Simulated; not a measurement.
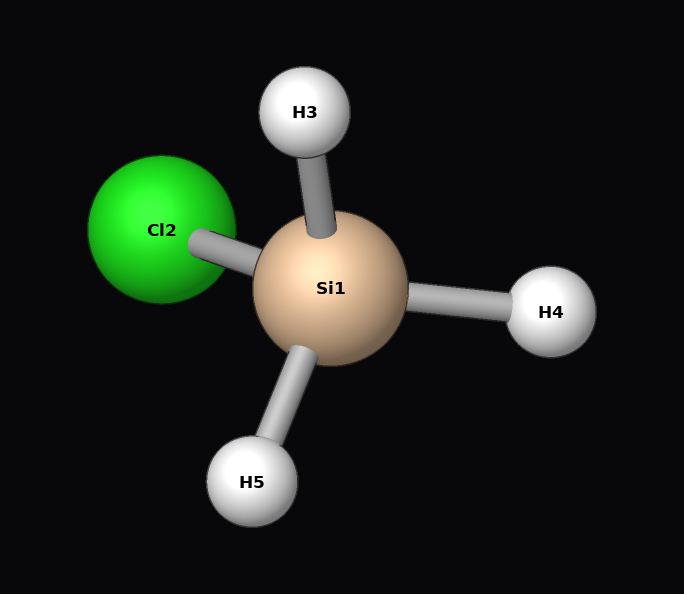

The questions are on Mulliken charges. The geometry was computed by an optimisation with PBE0-D4/def2-TZVP. Properties computed with RKS PBE0-D4/def2-TZVP.

List the Mulliken charges.

```csv
atom,value (e)
Si1,0.28
Cl2,−0.25
H3,−0.01
H4,−0.01
H5,−0.01
```

Mulliken values depend strongly on the basis set and can even reverse the polarity of a bond.

Time and hardware: the PBE0-D4/def2-TZVP relaxation behind this (5 atoms in its input) took 1.4 s of wall time on 4 threads of Arm Neoverse V2. The host was shared with other jobs. The program was a development build.
